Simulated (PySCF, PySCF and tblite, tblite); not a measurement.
# C5H7BOS: a path driven as rotation about a bond, and NMR exchange, part 2 of 2

PySCF and tblite. Atoms count from 0. Earlier steps stand in the parts before.

### Step 7. Shieldings, saddle of leg 1: PBE/pcSseg-1 in acetone

What the job is given:

```
{"job": {"kind": "nmr", "xc": "PBE", "basis": "pcSseg-1", "solvent": "acetone", "pop": false}, "charge": 0, "multiplicity": 1}
C      2.441123    -0.001328     1.076891
C      1.939785     0.431676     0.071554
B      1.283714     0.965237    -1.195632
O      1.923487     1.749582    -2.085358
S     -0.401166     0.406086    -1.583617
C     -0.747406    -0.750747    -0.236465
C     -1.280427    -0.231179     1.061352
C     -2.174202    -0.996166     0.134086
H      2.885057    -0.375634     1.954044
H      1.956660     2.696312    -2.091345
H     -0.050064    -1.576005    -0.224008
H     -0.943460    -0.702787     1.971917
H     -1.437186     0.832587     1.151698
H     -2.930012    -0.446687    -0.404798
H     -2.465903    -2.000947     0.399678
```

Output:

```text
coarse grid: 13568 points
cycle   1  E = -692.1587084745  dE =  1.027e+00  |g| = 8.867e-01  |ddm| = 3.723e+00
cycle   2  E = -691.7236924480  dE =  4.350e-01  |g| = 1.692e+00  |ddm| = 2.495e+00
cycle   3  E = -692.2996258501  dE = -5.759e-01  |g| = 3.027e-01  |ddm| = 1.999e+00
cycle   4  E = -692.3197095180  dE = -2.008e-02  |g| = 9.965e-02  |ddm| = 3.305e-01
cycle   5  E = -692.3200145998  dE = -3.051e-04  |g| = 9.296e-02  |ddm| = 1.278e-01
cycle   6  E = -692.3221943857  dE = -2.180e-03  |g| = 1.912e-02  |ddm| = 7.175e-02
cycle   7  E = -692.3222781416  dE = -8.376e-05  |g| = 5.484e-03  |ddm| = 2.152e-02
cycle   8  E = -692.3222851506  dE = -7.009e-06  |g| = 1.641e-03  |ddm| = 6.384e-03
final grid: 127808 points
cycle   9  E = -692.4023039033  dE = -4.457e-05  |g| = 1.507e-02  |ddm| = 4.732e-02
cycle  10  E = -692.4021939933  dE =  1.099e-04  |g| = 2.630e-02  |ddm| = 3.794e-02
cycle  11  E = -692.4023582094  dE = -1.642e-04  |g| = 2.413e-03  |ddm| = 2.531e-02
cycle  12  E = -692.4023592728  dE = -1.063e-06  |g| = 9.116e-04  |ddm| = 2.620e-03
cycle  13  E = -692.4023594444  dE = -1.715e-07  |g| = 4.275e-04  |ddm| = 9.168e-04
cycle  14  E = -692.4023594873  dE = -4.291e-08  |g| = 1.099e-04  |ddm| = 3.405e-04
cycle  15  E = -692.4023594903  dE = -3.019e-09  |g| = 1.963e-05  |ddm| = 1.195e-04
cycle  16  E = -692.4023594904  dE = -7.526e-11  |g| = 7.548e-06  |ddm| = 2.323e-05
converged SCF energy = -692.4023594904

GIAO shielding tensors (ppm)
atom      isotropic    diamagn.    paramagn.     s11        s22        s33       span
  0 C       74.643     258.522    -183.879     11.902     19.740    192.287    180.384
  1 C       89.971     259.887    -169.916    -11.733     -0.456    282.101    293.835
  2 B       53.827     193.014    -139.186      9.535     64.047     87.900     78.365
  3 O      211.941     380.136    -168.194    127.634    148.480    359.711    232.077
  4 S      334.630    1058.987    -724.357    138.343    395.797    469.749    331.407
  5 C      159.522     252.384     -92.862    124.335    146.073    208.158     83.823
  6 C      168.974     251.429     -82.454    129.959    171.559    205.405     75.446
  7 C      173.135     255.979     -82.844    142.400    173.752    203.253     60.853
  8 H       28.216      33.889      -5.673     24.041     25.021     35.587     11.545
  9 H       27.320      28.087      -0.767     20.772     22.286     38.902     18.131
 10 H       29.108      33.097      -3.989     22.846     27.168     37.311     14.465
 11 H       30.377      31.924      -1.548     25.436     26.278     39.416     13.980
 12 H       31.184      32.023      -0.839     26.657     28.506     38.388     11.731
 13 H       30.907      31.646      -0.739     24.907     28.672     39.142     14.235
 14 H       30.503      30.605      -0.102     24.751     26.482     40.276     15.525
```

Wall time 16 s (1 thread of Arm Neoverse V2, shared host); peak memory 0.74 GiB.

In short: HOMO -6.06 eV, LUMO -2.16 eV; dipole 2.54 D.

### Step 8. Shieldings, end: PBE/pcSseg-1 in acetone

What the job is given:

```
{"job": {"kind": "nmr", "xc": "PBE", "basis": "pcSseg-1", "solvent": "acetone", "pop": false}, "charge": 0, "multiplicity": 1}
C      2.417411     0.128796     1.042857
C      1.860041     0.531108     0.055258
B      1.148205     1.036879    -1.194146
O      1.663302     1.948875    -2.036737
S     -0.492253     0.396984    -1.610754
C     -0.777563    -0.769025    -0.254158
C     -1.262000    -0.259862     1.066661
C     -2.188099    -1.022583     0.170079
H      2.903346    -0.222710     1.906782
H      2.530614     2.298688    -1.837143
H     -0.079049    -1.593614    -0.272898
H     -0.888422    -0.735966     1.960600
H     -1.418027     0.802871     1.169673
H     -2.965918    -0.472885    -0.336203
H     -2.465771    -2.029999     0.440903
```

Output:

```text
coarse grid: 13568 points
cycle   1  E = -692.1830914633  dE =  1.011e+00  |g| = 8.561e-01  |ddm| = 3.741e+00
cycle   2  E = -691.7712558406  dE =  4.118e-01  |g| = 1.638e+00  |ddm| = 1.880e+00
cycle   3  E = -692.3137914544  dE = -5.425e-01  |g| = 3.167e-01  |ddm| = 1.381e+00
cycle   4  E = -692.3360661252  dE = -2.227e-02  |g| = 8.765e-02  |ddm| = 3.076e-01
cycle   5  E = -692.3360402127  dE =  2.591e-05  |g| = 8.754e-02  |ddm| = 1.167e-01
cycle   6  E = -692.3379728343  dE = -1.933e-03  |g| = 1.863e-02  |ddm| = 6.699e-02
cycle   7  E = -692.3380521380  dE = -7.930e-05  |g| = 5.202e-03  |ddm| = 1.989e-02
cycle   8  E = -692.3380581157  dE = -5.978e-06  |g| = 1.522e-03  |ddm| = 5.607e-03
final grid: 127808 points
cycle   9  E = -692.4176505473  dE = -4.894e-05  |g| = 1.490e-02  |ddm| = 4.789e-02
cycle  10  E = -692.4175399757  dE =  1.106e-04  |g| = 2.668e-02  |ddm| = 3.533e-02
cycle  11  E = -692.4177021286  dE = -1.622e-04  |g| = 3.097e-03  |ddm| = 2.294e-02
cycle  12  E = -692.4177039767  dE = -1.848e-06  |g| = 6.438e-04  |ddm| = 2.686e-03
cycle  13  E = -692.4177040636  dE = -8.698e-08  |g| = 2.839e-04  |ddm| = 8.224e-04
cycle  14  E = -692.4177040794  dE = -1.578e-08  |g| = 1.360e-04  |ddm| = 2.625e-04
cycle  15  E = -692.4177040842  dE = -4.772e-09  |g| = 2.234e-05  |ddm| = 1.147e-04
cycle  16  E = -692.4177040843  dE = -9.982e-11  |g| = 9.468e-06  |ddm| = 2.493e-05
converged SCF energy = -692.4177040843

GIAO shielding tensors (ppm)
atom      isotropic    diamagn.    paramagn.     s11        s22        s33       span
  0 C       76.215     259.058    -182.843     10.204     15.784    202.656    192.452
  1 C       92.834     260.598    -167.764    -10.969      4.207    285.264    296.232
  2 B       58.852     195.108    -136.256     23.613     61.263     91.679     68.066
  3 O      159.582     380.325    -220.742     11.802    167.882    299.064    287.262
  4 S      404.776    1058.723    -653.948    294.048    441.800    478.479    184.431
  5 C      159.944     252.254     -92.311    124.136    146.731    208.965     84.829
  6 C      168.401     251.359     -82.958    128.663    171.197    205.343     76.681
  7 C      172.745     256.078     -83.332    141.732    173.580    202.924     61.192
  8 H       28.444      34.190      -5.746     24.047     25.001     36.284     12.236
  9 H       25.061      27.885      -2.824     20.223     21.736     33.223     13.000
 10 H       29.163      33.074      -3.911     22.699     27.233     37.558     14.859
 11 H       30.420      32.001      -1.581     25.444     26.321     39.496     14.052
 12 H       31.163      31.945      -0.782     26.759     28.574     38.155     11.396
 13 H       30.880      31.597      -0.717     24.866     28.757     39.018     14.152
 14 H       30.523      30.610      -0.087     24.727     26.438     40.403     15.676
```

It took 16 s on 1 thread of Arm Neoverse V2, shared host; peak memory 0.74 GiB.

This run: HOMO -5.98 eV, LUMO -1.88 eV; dipole 3.51 D.

### Step 9. Barriers, rates and exchange

What the job is given:

```
{"job": {"smiles": "C#CB(O)SC1CC1", "charge": 0, "mult": 1, "motion": "rotation", "what": "boronate", "atoms": [2, 3], "drives": [{"terms": [["t", [1, 2, 3, 9], 0.5], ["t", [4, 2, 3, 9], 0.5]], "by": 180, "n": 12}], "study": "path", "level": {"kind": "nmr", "xc": "PBE", "basis": "pcSseg-1", "solvent": "acetone"}, "fields": [200, 600, 700], "first": 1, "seed": 183, "kind": "path"}, "charge": 0, "multiplicity": 1}
C      2.450723    -0.046042     1.178028
C      1.980722     0.455638     0.190817
B      1.330927     1.047176    -1.047412
O      1.977344     1.965753    -1.771212
S     -0.337263     0.479933    -1.529386
C     -0.720928    -0.724598    -0.241805
C     -1.241626    -0.247635     1.076662
C     -2.155608    -0.943251     0.114861
H      2.877719    -0.473440     2.038646
H      1.538337     2.316451    -2.545896
H     -0.047106    -1.569270    -0.268301
H     -0.920725    -0.769664     1.965157
H     -1.365069     0.815594     1.215112
H     -2.894426    -0.348483    -0.399811
H     -2.477435    -1.950175     0.333985
```

Output:

```text
stationary points (kcal/mol above the start)
  n  kind          group   xTB      DFT    lowest mode
  0  minimum      C1       0.00     0.00      36.3
  1  saddle       C1      10.45     9.52    -675.6
  2  minimum      C1       1.96    -0.17      38.9

GFN2-xTB energies: T/K, barrier G, reaction G (kcal/mol), k forward, k back (1/s)
 150.00     9.08     1.82      0.184       81.3
 200.00     9.07     1.81        509   4.87e+04
 250.00     9.06     1.81   6.22e+04   2.37e+06
 298.15     9.06     1.80   1.43e+06   2.99e+07
 350.00     9.05     1.79   1.63e+07   2.14e+08
 400.00     9.05     1.78   9.48e+07   8.95e+08
 500.00     9.06     1.76   1.14e+09   6.75e+09

PBE/pcSseg-1 + D3(BJ), IEF-PCM acetone energies: T/K, barrier G, reaction G (kcal/mol), k forward, k back (1/s)
 150.00     8.14    -0.31       4.28       1.53
 200.00     8.13    -0.31   5.38e+03   2.47e+03
 250.00     8.13    -0.31   4.11e+05   2.18e+05
 298.15     8.12    -0.32   6.96e+06   4.05e+06
 350.00     8.11    -0.33   6.26e+07    3.9e+07
 400.00     8.11    -0.34   3.08e+08   2.02e+08
 500.00     8.12    -0.36   2.94e+09   2.05e+09
```

Barriers by level (kcal/mol; entropies in cal/(mol K)). Zero-point and thermal terms come from xTB in every row. ΔG‡ leaves symmetry out; the rate counts one path; effective ΔG‡, where given, is the barrier that would give that rate by Eyring's equation alone:

```csv
level,ΔE‡,with zero-point,ΔH‡,ΔS‡,ΔG‡ (298 K),ΔE of reaction,k at 298 K (1/s),effective ΔG‡
GFN2-xTB,10.45,9.09,9.09,0.1,9.06,1.96,1.4e+06,9.06
"PBE/pcSseg-1 + D3(BJ), IEF-PCM acetone",9.52,8.15,8.15,0.1,8.12,-0.17,7e+06,8.12
```

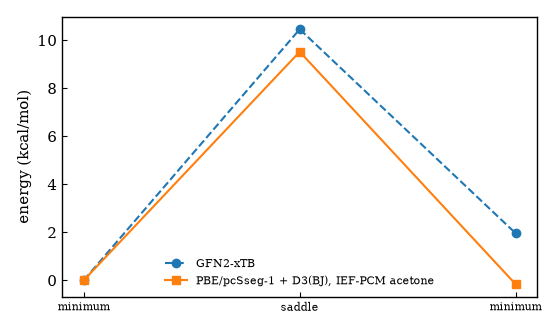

The xTB stationary points, at both levels.

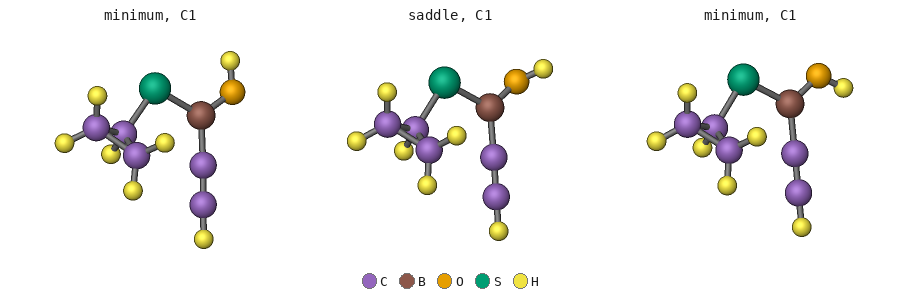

The stationary points in order.

Sites that the driver pairs across this motion, and where their lines would merge (no couplings; faster rotations or exchange between molecules can average them sooner):

```csv
nucleus,sites: shielding (ppm),proton frequency (MHz),spread (Hz),coalescence (K),lines at 298 K
17O,O3: 155.2; O3 (end): 159.6,700,418,184,–
11B,B2: 60.5; B2 (end): 58.9,700,372,183,–
13C,C0: 75.1; C0 (end): 76.2,700,204,179,–
1H,H9: 25.25; H9 (end): 25.06,700,131,176,–
13C,C1: 92.2; C1 (end): 92.8,700,110,174,–
13C,C5: 160.5; C5 (end): 159.9,700,90,173,–
13C,C7: 173.1; C7 (end): 172.7,700,65,170,–
1H,H13: 30.92; H13 (end): 30.88,700,27,165,–
```

Rows that set an atom against itself at the end compare its shielding in the two forms.

Lines of quadrupolar nuclei are broad, so their coalescence could hardly be seen.

### Step 10. Outcome

The summary covers parts 1 to 2.

| quantity | value |
| --- | --- |
| barrier (PBE/pcSseg-1 + D3(BJ), IEF-PCM acetone) | ΔE‡ 9.5, ΔG‡(298 K) 8.1 kcal/mol |
| barrier (GFN2-xTB) | ΔE‡ 10.4 kcal/mol |
| rate at 298 K | 7e+06 s⁻¹ |
| end of the path | -0.2 kcal/mol from the start |

In words: The barrier is 9.5 kcal/mol at the DFT level (xTB: 10.4); with thermal terms and the count of paths the DFT value gives a rate of 7e+06 s⁻¹ at 298 K. An error of 1.4 kcal/mol changes that rate tenfold.
